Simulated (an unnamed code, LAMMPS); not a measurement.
# Charge trapping in a frame of ionic liquid triethylsulfonium triflate from 300 K (180 atoms), part 2 of 4

Aim: add and remove one electron in a frame of ionic liquid triethylsulfonium triflate from 300 K (180 atoms), with atoms held and relaxed, and read trapping energy and localisation.

unnamed code; Kohn-Sham DFT, PBE+D4, PAW (set soft_2), plane waves.

The cell: 42 C, 12 S, 90 H, 18 O and 18 F. The network of contacts between molecules at the start is that of the classical potential that made the cell. Only the Γ point is sampled, in a cell whose shortest periodic width is 13 Å. The liquid is relaxed first.

So far. Step 2 (Single point at the start): The r.m.s. force at the start is 0.87 eV/Å. Step 3 (Relaxation): The relaxation converged after 37 steps, 9.99 eV below its start, with a largest force component of 0.039 eV/Å.

## (4) Single point at the relaxed geometry

One more single point at the end of the walk gives the fuller output and checks the residual forces.

input.yaml

```yaml
crystal:
  lattice:
    - [12.62639, 0.0, 0.0]
    - [0.0, 12.62639, 0.0]
    - [0.0, 0.0, 12.62639]
  atoms:
    - { symbol: C, position: [0.40516, 0.23515, 0.06534] }
    - { symbol: C, position: [0.35175, 0.15578, 0.99238] }
    - { symbol: S, position: [0.32069, 0.21215, 0.86334] }
    - { symbol: C, position: [0.21879, 0.31094, 0.89069] }
    - { symbol: C, position: [0.26497, 0.4217, 0.90349] }
    - { symbol: C, position: [0.24696, 0.10497, 0.80019] }
    [... 168 atom lines left out ...]
    - { symbol: O, position: [0.79725, 0.42691, 0.29016] }
    - { symbol: O, position: [0.63969, 0.53043, 0.34403] }
    - { symbol: C, position: [0.62323, 0.32366, 0.33955] }
    - { symbol: F, position: [0.58041, 0.32734, 0.24211] }
    - { symbol: F, position: [0.54301, 0.31826, 0.41078] }
    - { symbol: F, position: [0.67918, 0.23178, 0.34766] }
kpoints:
  mp_grid: { grid: [1, 1, 1] }
hamiltonian:
  xc: pbe
  dispersion: d4
scf:
  occupations: { method: fixed }
output:
  forces: true
  stress: true
  populations: true
  dos:
    method: { smearing: { sigma: 0.15 } }
    de: 0.1
    projected: { site_lists: { C: [C], F: [F], H: [H], O: [O], S: [S] } }
  eigenvalues: true
  write_density: true
  write_potential: true
  volumetric_format: npy
  elf: true
```

Run with:

```sh
dft run input.yaml --threads 4 --pin off --max-ram 8192MiB --backend cpu --events-out ev --progress --plain --runs-dir out
```

Numbers of over 12 decimals in the logs are rounded to 6 here.

The log of the run:

```text
[...]
Crystal: 180 atoms, lattice volume = 2012.971 Å³
Basis set: ecut = 420 eV, 39223 PW (Γ), exchange–correlation on 180×180×180 points (8 copies of the dense FFT grid, shifted against one another)
Bands: 462, of which v1, the nominal top of the filled ones, is band 282 counted from 1 (281 counted from 0)
Symmetry: 1 space group operations
[...]
k-points: 1
[...]
SCF iter   1: F=—  HF=-47565.118368 eV  |F-HF|=—  |Δ(HF+E_count)|=         —  Δρ=4.60e-3  dr2=6.47e-1  ethr=1.77e-3  ⟨swp⟩=4.0  Hψ=1711  notcnv=0  defer=178
[...]
SCF iter  10: F=-47564.935984 eV  HF=-47564.935984 eV  |F-HF|=4.25e-9  |Δ(HF+E_count)|=   3.00e-8  Δρ=1.26e-6  dr2=3.59e-8  ethr=1.77e-11  ⟨swp⟩=20.0  Hψ=4291  notcnv=0
SCF 1 converged in 10 iterations: F = -47564.935984 eV  dr2 = 3.59e-8
[...]
WARN: The input density's exchange-correlation potential varies sharply where the density is thin. Do not read a vacuum level from v_tot or v_xc, or from such a field of the output density. On a cell that repeats whose density bears no net charge and no dipole along the vacuum's axis use v_es (v_loc + v_h of the components); [...]
SCF converged after 10 iterations
Free energy (F): -47564.935984 eV
[...]
Internal energy: -47564.935984 eV  (E = F + TS)
E sigma→0 (E₀):  -47564.935984 eV
Fermi energy:    -0.084151 eV
[...]
--- Forces (eV/Å), atoms counted from 1 ---
  atom   1  C     -0.00873675    -0.01162772    -0.01276494
  atom   2  C      0.00893700    -0.00270909     0.00595481
  atom   3  S      0.01522396     0.00483363     0.01090870
  atom   4  C     -0.01504629     0.02111953    -0.00207618
  atom   5  C     -0.00152401    -0.00774319     0.00101301
  atom   6  C     -0.01780067    -0.02042013    -0.02195064
  atom   7  C     -0.00574722     0.00057236     0.00298946
  atom   8  H      0.00531377    -0.00260619    -0.00014792
  atom   9  H      0.00076903     0.00146386     0.00061044
  atom  10  H      0.00014423     0.00210265     0.00276696
  atom  11  H      0.00256562     0.00316688     0.00144581
  atom  12  H     -0.00259349     0.00979696    -0.00199300
  atom  13  H      0.00367632     0.00073069     0.00205787
  atom  14  H      0.00267781    -0.00171060     0.00167146
[...]
atom 179  F      0.01274175     0.00022638    -0.00877070
  atom 180  F     -0.01493482     0.01775190    -0.00241678
  max |Σ_I F_I| component: 7.36e-5 eV/Å
--- Stress (GPa, compression-positive) ---
       -0.143366       0.071225      -0.072924
        0.071225      -0.300920       0.187042
       -0.072924       0.187042      -0.155024
  P = ⅓ Tr σ = -0.1998 GPa (-1.998 kbar)
--- Band table (eV) ---
[...]
--- Löwdin populations: 180 sites ---
  site symbol       q [e]
     0      C      4.4501
     1      C      4.3396
     2      S      5.2153
[...]
179      F      7.2398
  spilling = 0.015157 (of n_electrons = 564.000000)
```

Elapsed: 24 s, on 4 threads of Intel Xeon Platinum 8488C (Sapphire Rapids), shared host; peak memory 3 GiB.

The program notes that the exchange-correlation potential is rough where the density is thin.

Numbers from this run:

```yaml
free_energy: -47564.9360 eV
free_energy_per_atom: -264.2496 eV/atom
scf_cycles: 10
pressure: -0.1998 GPa
r_m_s_force_component: 0.00628 eV/Å
longest_force: 0.05163 eV/Å
fermi_energy: -0.08415 eV
spacing_of_highest_filled_and_lowest_empty_level: 4.16 eV
spilling_of_the_projection: 0.01516
```

Löwdin charges by element and coordination (they lack the spilled electrons, 0.047 e an atom on average):

```
element  coordination  atoms  mean charge (e)  spread   least    most
      C           all     42           -0.252   0.367  -0.470   0.650
      F           all     18           -0.227  0.0092  -0.243  -0.208
      H           all     90            0.211  0.0159   0.163   0.238
      O           all     18           -0.784  0.0096  -0.802  -0.762
      S           all     12             1.53   0.753   0.755    2.29
      S             3      6            0.773  0.0135   0.755   0.788
      S             4      6             2.28  0.0088    2.27    2.29
```

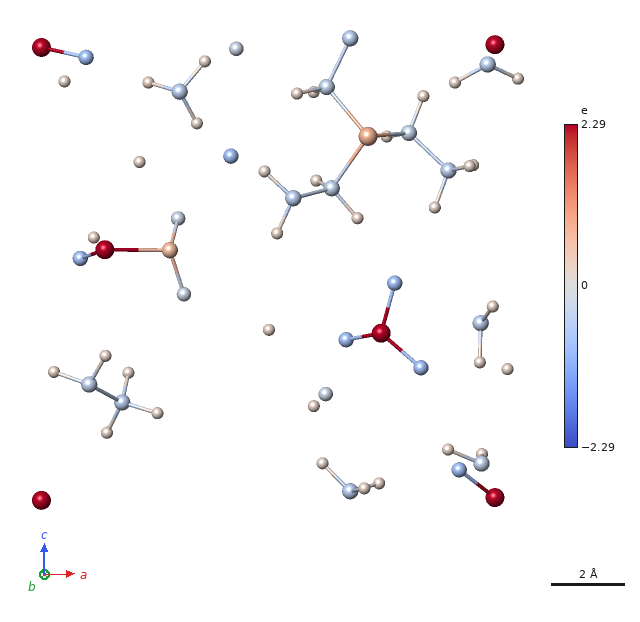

Atoms coloured by Löwdin charge. Drawn is a slice 4 Å thick, seen along the normal of the ac plane. Bonds to atoms that aren't drawn are left out.

Density of states as counts of states in windows of 1 eV (from the Fermi level), total and the larger projections:

```
from (eV)  to (eV)  total   C p   F p   O p   H s  S p
      -10       -9   26.6   6.1   5.9   0.8   3.8  2.0
       -9       -8   25.0   4.8  15.0   0.1   1.2  0.2
       -8       -7   12.1   1.3   1.9   3.9   0.4  0.7
       -7       -6   38.1  21.6   0.9   1.0   7.9  4.7
       -6       -5   73.0  17.1  25.9  13.1   6.4  5.8
       -5       -4   75.4  26.4  29.9   4.9   8.8  3.1
       -4       -3   60.3  28.7   8.8   1.8  17.2  2.8
       -3       -2   47.8  11.9   0.2  19.3   8.1  6.5
       -2       -1   40.0   3.0   2.3  29.6   0.7  1.8
       -1        0   12.6   0.3   0.2  11.7   0.0  0.0
        0        1    0.8   0.0   0.0   0.8   0.0  0.0
        1        3    0.0   0.0   0.0   0.0   0.0  0.0
        3        4    0.3   0.1   0.0   0.0   0.0  0.1
        4        5   24.3   6.2   0.0   0.1   2.4  8.0
```

With fixed occupations the program's Fermi level is the highest filled level; weight inside the gap is the broadening of levels at its edges.

Between -26 and -10 eV lie 140 more states.

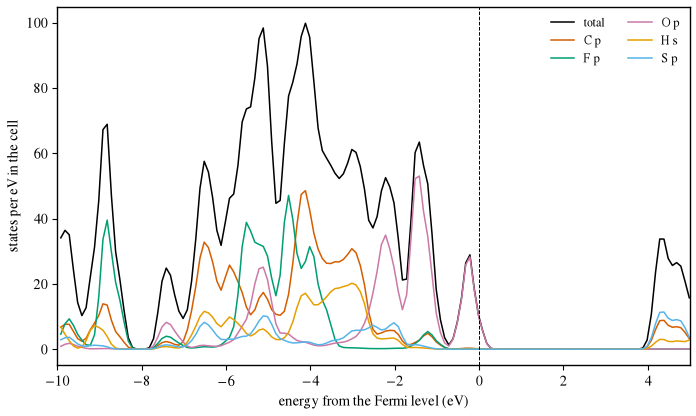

Total and projected density of states, with the broadening of the input.

The levels nearest the highest filled one (over half full), pooled over k-points and spins:

```
level less the highest filled one (eV)  occupation
                                -0.468           2
                                -0.275           2
                                -0.261           2
                                -0.229           2
                                -0.216           2
                                     0           2
                                  4.16           0
                                  4.25           0
                                  4.28           0
                                  4.35           0
                                  4.38           0
                                  4.41           0
```

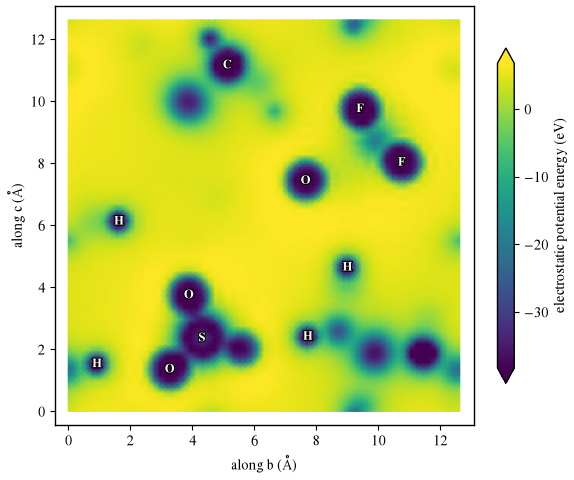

Electrostatic potential energy in the bc plane at fractional x = 0.079, with atoms of H and C and O and S and F within 0.2 Å of it. With pseudopotentials it is smooth inside the atoms' cores, unlike the true potential. The map starts off the cell's origin, so that atoms lie inside it.

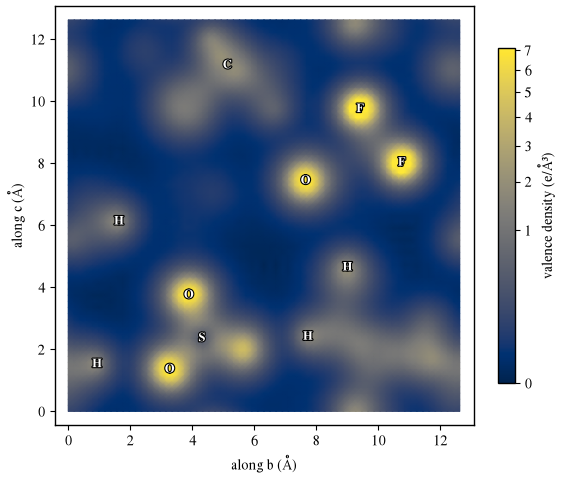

Valence density in the bc plane at fractional x = 0.079, with atoms of H and C and O and S and F within 0.2 Å of it. It is the smooth field of the valence electrons, not physical close to the nuclei. The map starts off the cell's origin, so that atoms lie inside it. The colour scale is stretched toward low values.

Filled and empty levels are parted by 4.16 eV (at Γ alone); a semilocal functional tends to put such gaps too low. In a disordered cell it changes from sample to sample and from frame to frame. Mean Löwdin charges: C -0.25, F -0.23, H +0.21, O -0.78, S +1.53 e (they miss 1.5 % of the electrons, so they add up to more than the cell's charge). The largest share in the top eV of filled states is O p (94 % of the projected weight), and in the lowest eV of empty states S p (39 % of the projected weight).

## (5) An extra electron, atoms held

The electron count changes by one with the atoms held: a vertical process, on a uniform background, with spin and a narrow Fermi–Dirac smearing. Its energy against the neutral cell hangs on the program's zero of potential.

input.yaml

```yaml
crystal:
  lattice:
    - [12.62639, 0.0, 0.0]
    - [0.0, 12.62639, 0.0]
    - [0.0, 0.0, 12.62639]
  atoms:
    [... the 180 atom lines of step 4 ...]
total_charge: -1
kpoints:
  mp_grid: { grid: [1, 1, 1] }
hamiltonian:
  xc: pbe
  dispersion: d4
scf:
  occupations: { method: fermi_dirac, width: 0.01 }
  lower_state_search: "off"
output:
  forces: true
  stress: true
  populations: true
  dos:
    method: { smearing: { sigma: 0.08 } }
    de: 0.1
    projected: { site_lists: { C: [C], F: [F], H: [H], O: [O], S: [S] } }
  eigenvalues: true
  write_density: true
  write_potential: true
  volumetric_format: npy
magnetization:
  spin_polarized: true
  initial_magnetization: 1
```

The log of the run:

```text
[...]
Crystal: 180 atoms, lattice volume = 2012.971 Å³
Basis set: ecut = 420 eV, 39223 PW (Γ), exchange–correlation on 180×180×180 points (8 copies of the dense FFT grid, shifted against one another)
Bands: 463, of which v1, the nominal top of the filled ones, is band 283 counted from 1 (282 counted from 0)
Symmetry: 1 space group operations
[...]
k-points: 1
[...]
Starting moments: Σ|m| = 1 μB on 180 of 180 sites
[...]
SCF iter   1: F=—  HF=-47656.505128 eV  |F-HF|=—  |Δ(HF+E_count)|=         —  Δρ=6.00e-2 (↑5.98e-2 ↓6.00e-2)  dr2=3.06e2  dr2_m=3.98e-2  M=1.000 μB ∫|m|=1.017 μB  β_m=1.00  ethr=3.10e-3  ⟨swp⟩=5.0  Hψ=3872  notcnv=0  defer=270
[...]
spin=Collinear: Resta preconditioning applied to the charge; magnetization (m = ρ↑ − ρ↓) channel mixes plain (no charge-response kernel on spin).
SCF iter   2: F=—  HF=-47589.495729 eV  |F-HF|=—  |Δ(HF+E_count)|=         —  Δρ=3.44e-2 (↑3.44e-2 ↓3.43e-2)  dr2=9.21e1  dr2_m=5.84e-2  M=0.797 μB ∫|m|=0.911 μB  β_m=0.30  ethr=3.10e-3  ⟨swp⟩=3.0  Hψ=1634  notcnv=0  defer=341
[...]
SCF iter  14: F=—  HF=-47560.839065 eV  |F-HF|=—  |Δ(HF+E_count)|=   1.00e-2  Δρ=1.55e-3 (↑1.55e-3 ↓1.80e-4)  dr2=2.09e-1  dr2_m=1.22e-2  M=1.000 μB ∫|m|=1.083 μB  β_m=0.30  ethr=3.05e-5  ⟨swp⟩=2.0  Hψ=1089  notcnv=0  defer=334
[...]
spin-set hold released at iteration 14 (site moments contracting): the magnetisation degrees of freedom join the quasi-Newton model from the next iteration; the mixer history was flushed
SCF iter  15: F=—  HF=-47560.848016 eV  |F-HF|=—  |Δ(HF+E_count)|=   8.95e-3  Δρ=2.94e-3 (↑2.94e-3 ↓2.09e-4)  dr2=8.75e-1  dr2_m=3.71e-2  M=1.000 μB ∫|m|=1.085 μB  β_m=0.18  ethr=3.05e-5  ⟨swp⟩=4.0  Hψ=996  notcnv=0  defer=334  recentre
SCF iter  16: F=—  HF=-47560.830962 eV  |F-HF|=—  |Δ(HF+E_count)|=   1.71e-2  Δρ=1.12e-3 (↑1.12e-3 ↓1.44e-4)  dr2=1.12e-1  dr2_m=6.25e-3  M=1.000 μB ∫|m|=1.076 μB  β_m=0.13  ethr=3.05e-5  ⟨swp⟩=3.5  Hψ=745  notcnv=0  defer=334
[...]
SCF iter  31: F=-47560.826726 eV  HF=-47560.826726 eV  |F-HF|=6.07e-9  |Δ(HF+E_count)|=   2.07e-9  Δρ=4.00e-7 (↑4.00e-7 ↓1.71e-7)  dr2=1.25e-8  dr2_m=9.16e-10  M=1.000 μB ∫|m|=1.071 μB  β_m=0.60  ethr=1.39e-11  ⟨swp⟩=6.5  Hψ=4010  notcnv=0
SCF iter  32: F=-47560.826726 eV  HF=-47560.826726 eV  |F-HF|=6.15e-9  |Δ(HF+E_count)|=   2.12e-9  Δρ=3.05e-7 (↑3.05e-7 ↓9.39e-8)  dr2=8.58e-9  dr2_m=4.02e-10  M=1.000 μB ∫|m|=1.071 μB  ethr=2.21e-12  ⟨swp⟩=5.5  Hψ=4030  notcnv=0
SCF 1 converged in 32 iterations: F = -47560.826726 eV  dr2 = 8.58e-9
[...]
SCF converged after 32 iterations
Magnetization: 1.0000 μB (283.0000 up, 282.0000 down)
Absolute magnetization: 1.0726 μB (∫|ρ↑−ρ↓|, with the PAW one-centre terms)
[...]
Per-site moments (μB) at R_I (Å): [(0.000857211, 0.451792), (0.00134914, 0.451996), (0.026703, 0.751049), (0.00281439, 0.452642), (0.000990836, 0.452162), [...]
Free energy (F): -47560.826726 eV
[...]
Internal energy: -47560.815253 eV  (E = F + TS)
E sigma→0 (E₀):  -47560.820989 eV
Entropy (-TS):   -0.011473 eV (-0.064 meV/atom)
Fermi energy:    4.270343 eV
[...]
Σ components = -47560.826726   (vs F -47560.826726, Δ=0.00e0)
--- Forces (eV/Å), atoms counted from 1 ---
  atom   1  C     -0.00813204    -0.06027552     0.00717852
  atom   2  C      0.01032362    -0.12202399    -0.07385410
  atom   3  S      0.72592695     0.55130193     0.13536284
  atom   4  C     -0.18857143    -0.02271669    -0.11986091
[...]
atom 180  F     -0.04853839     0.06360154    -0.01791299
  max |Σ_I F_I| component: 4.12e-5 eV/Å
--- Stress (GPa, compression-positive) ---
        0.018861       0.100002      -0.034488
        0.100002      -0.201613       0.231798
       -0.034488       0.231798      -0.108951
  P = ⅓ Tr σ = -0.0972 GPa (-0.972 kbar)
--- Band table (eV) ---
[...]
--- Löwdin populations: 180 sites ---
  site symbol       q [e]    m [muB]
     0      C      4.4529     0.0037
     1      C      4.3457     0.0066
     2      S      5.2522     0.0696
[...]
179      F      7.2377     0.0002
  spilling = 0.015384 (of n_electrons = 565.000000)
```

It took 78 s on 4 threads; peak memory 4.9 GiB; 5.1 min of CPU time.

An extra electron, atoms held: the energy stands 4.11 eV above that of the reference, with a moment of 1.00 μB.

The levels nearest the highest filled one (over half full), pooled over k-points and spins:

```
level less the highest filled one (eV)  occupation
                                 -4.63           1
                                 -4.50           1
                                 -4.50           1
                                     0       0.781
                                0.0272        0.19
                                0.0482       0.028
                                0.0813       0.001
                                 0.126           0
```

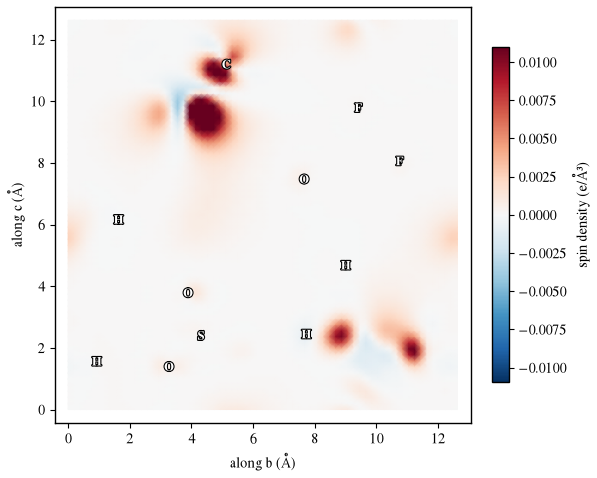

Spin density in the bc plane at fractional x = 0.079, with atoms of H and C and O and S and F within 0.2 Å of it. The map starts off the cell's origin, so that atoms lie inside it.

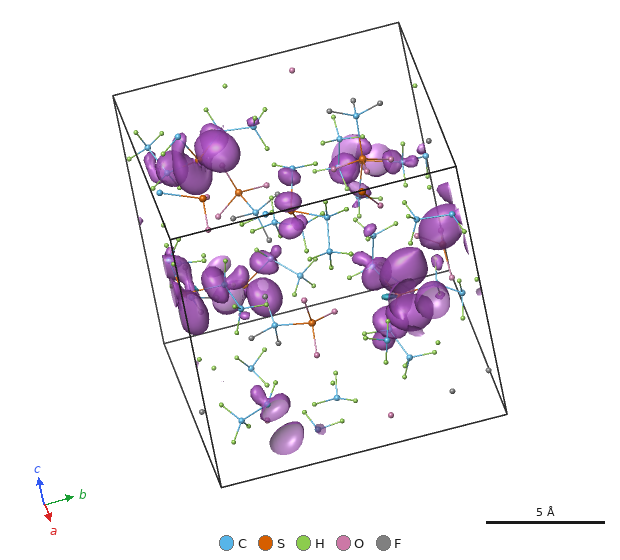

Surfaces of spin density = ±0.0044 e/Å³, which hold about 50 % of the integral of its size. The two colours are the two signs. Bonds to atoms that aren't drawn are left out.

(Continued in part 3 of 4.)

[Logs are printed without paths, hosts, clocks, repeated set-up lines and the standing remarks that a program may print on its own settings, such as how far it seeks lower states.]

[Hosts, paths, dates, database ids (printed as entryN), source tags and the programs' standing remarks are cut or masked in the printed files.]
